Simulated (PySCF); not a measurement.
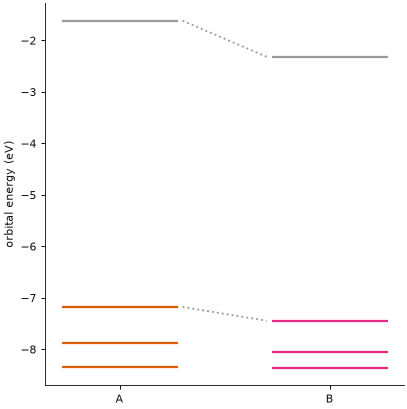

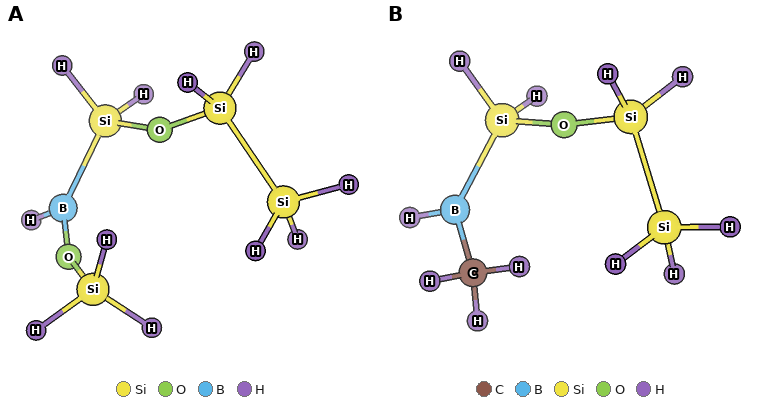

Related molecules: A is BSi₄H₁₁O₂, SMILES [SiH3]OB[SiH2]O[SiH2][SiH3]; B is CH₁₁BOSi₃, SMILES CB[SiH2]O[SiH2][SiH3]. Frontier orbital energies, B3LYP/def2-SVPD in PySCF, at a GFN2-xTB geometry (no frequency check); drawn are at most three filled levels and, in grey, the LUMO with any level within 0.03 eV of it; dotted lines join the HOMOs and the LUMOs.

What does the change do to the frontier levels?

Answer. From A to B the HOMO falls by 0.27 eV and the LUMO falls by 0.70 eV, so the separation goes from 5.56 to 5.13 eV.

Caveats, for all or some of the runs: one conformer of a flexible molecule; the tight-binding geometry is rougher than a DFT one and adds to the error.

Of two timed runs behind this (TDDFT B3LYP/def2-SVPD; inputs of 17 to 18 atoms), the shorter took 99 s of wall time and the longer 1.7 min, on one thread of Arm Neoverse V1. The hosts were shared with other jobs, which can slow a run.
